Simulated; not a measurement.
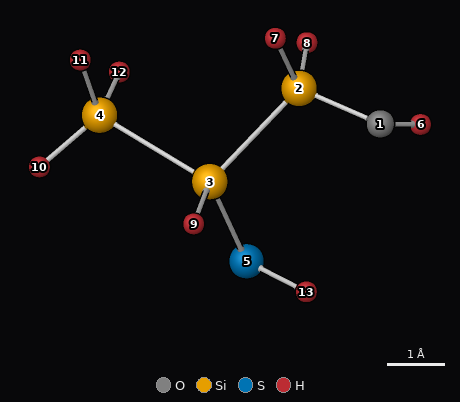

Starting structure of Si₃H₈SO. The picture is a ball-and-stick view, seen at a tilt.

The run prepares the start of a later molecular dynamics calculation, from a guessed geometry.

Computed with RKS PBE/STO-3G.

Input file:
```yaml
crystal:
  periodic: [false, false, false]
  atoms:
    - { symbol: O, position_ang: [-2.0842, 0.2081, 1.901] }
    - { symbol: Si, position_ang: [-0.782, -0.5183, 1.3052] }
    - { symbol: Si, position_ang: [0.2328, 0.7608, -0.3301] }
    - { symbol: Si, position_ang: [1.9971, -0.5908, -1.1363] }
    - { symbol: S, position_ang: [-1.1411, 1.3303, -1.8594] }
    - { symbol: H, position_ang: [-2.9868, -0.1028, 1.6125] }
    - { symbol: H, position_ang: [0.1696, -0.7762, 2.4414] }
    - { symbol: H, position_ang: [-1.1916, -1.7913, 0.7323] }
    - { symbol: H, position_ang: [0.8278, 2.0316, 0.3057] }
    - { symbol: H, position_ang: [2.7072, 0.0867, -2.1722] }
    - { symbol: H, position_ang: [2.8527, -0.9796, -0.0226] }
    - { symbol: H, position_ang: [1.3697, -1.8434, -1.6833] }
    - { symbol: H, position_ang: [-1.9509, 2.1501, -1.0795] }
basis:
  gaussian: { orbitals: STO-3G }
hamiltonian:
  xc: pbe
relax:
  f_tol: 0.02
  max_steps: 40
scf:
  lower_state_search: "off"
output:
  orbitals: {}
```

Command:
```bash
dft run input.yaml --threads 1 --pin off --max-ram 2048MiB --backend cpu --events-out ev --progress --plain --runs-dir out
```

**Where does the relaxation end?**

After 8 geometry steps the energy has fallen by 17.4 kcal/mol. The largest force component goes from 2.8 to 0.014 eV/Å. H6 moves most after the best rigid fit: 0.43 Å. Largest moves by element: H 0.43 Å, O 0.25 Å, Si 0.16 Å, S 0.12 Å. Among the contacts that change: O1–Si2 1.606 → 1.742 Å, Si3–Si4 2.364 → 2.262 Å, Si3–H9 1.541 → 1.464 Å, Si2–H7 1.504 → 1.459 Å. Among the angles between lasting bonds that change: Si2–O1–H6 119.1° → 102.3°, Si2–Si3–Si4 104.6° → 111.8°, H10–Si4–H11 112.9° → 107.8°. Among other motions, groups turn about O1–Si2 by about 35°. The run took 24 s on 1 thread of Arm Neoverse V1 (shared host), peak memory 0.12 GiB.

The structure at the end:

```xyz
13

O    -2.1979    0.2136    2.1212
Si   -0.8244   -0.5669    1.3874
Si    0.2148    0.6141   -0.2776
Si    1.9368   -0.5431   -1.1784
S    -1.1031    1.2147   -1.8696
H    -2.8881    0.2163    1.3484
H     0.0980   -0.7679    2.4996
H    -1.1953   -1.8918    0.8765
H     0.7638    1.8294    0.3270
H     2.6388    0.2387   -2.1864
H     2.8983   -0.9064   -0.1473
H     1.4809   -1.7738   -1.8075
H    -1.8023    2.0882   -1.0785
```

The end point in the same view:

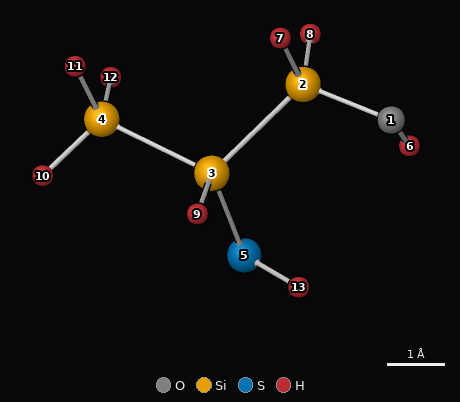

Limits of the set-up: STO-3G is a minimal basis, so the numbers are rough.
